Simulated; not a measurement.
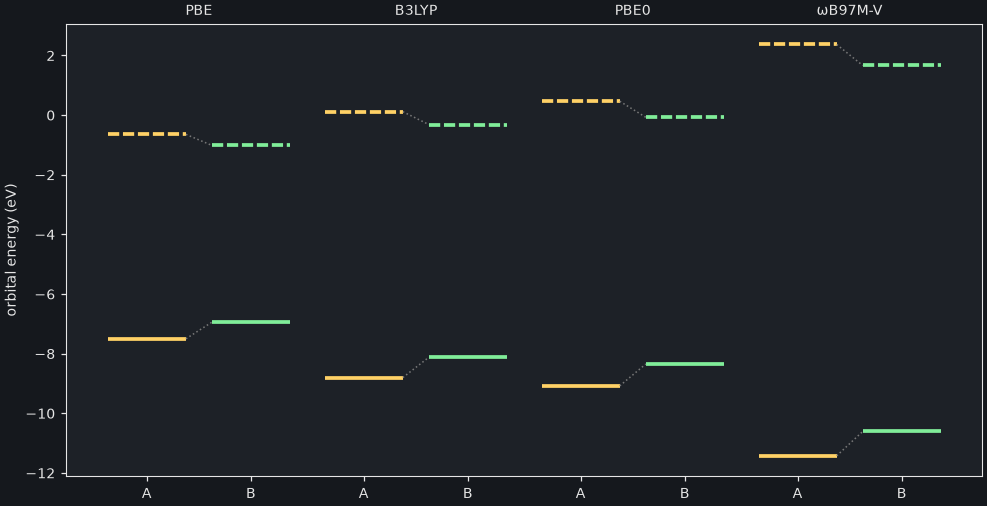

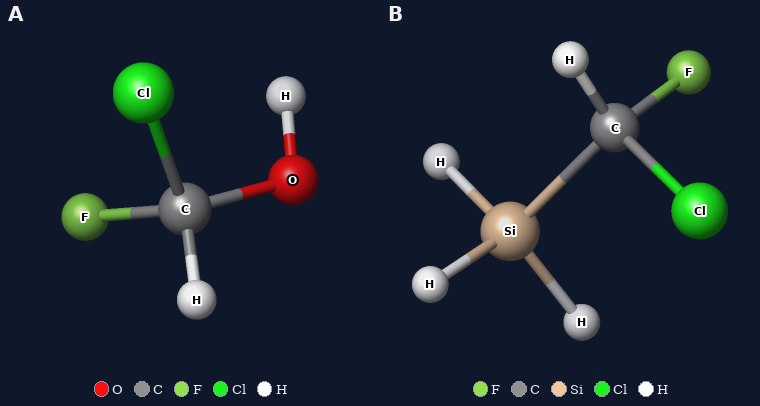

One change: A, CH₂ClFO (SMILES O[C@H](F)Cl), becomes B, CH₄ClFSi (SMILES F[C@@H]([SiH3])Cl). OH on C is replaced by SiH₃. HOMO (solid) and LUMO (dashed) computed in def2-TZVPP at PBE0-D4/def2-TZVP geometries, both minima by their frequencies, gas phase. Empty levels above zero depend strongly on the basis.

> What does the change do to HOMO and LUMO?

PBE: the HOMO rises by 0.56 eV, the LUMO falls by 0.37 eV, and the separation goes from 6.86 to 5.93 eV. B3LYP: the HOMO rises by 0.68 eV, the LUMO falls by 0.43 eV, and the separation goes from 8.92 to 7.81 eV. PBE0: the HOMO rises by 0.73 eV, the LUMO falls by 0.54 eV, and the separation goes from 9.54 to 8.27 eV. ωB97M-V: the HOMO rises by 0.82 eV, the LUMO falls by 0.71 eV, and the separation goes from 13.80 to 12.27 eV.

> Do the functionals agree on the effect?

They agree on the direction for both levels; the HOMO shift lies between 0.56 and 0.82 eV and the LUMO shift between −0.71 and −0.37 eV, while the separations themselves differ by up to 6.9 eV between functionals.
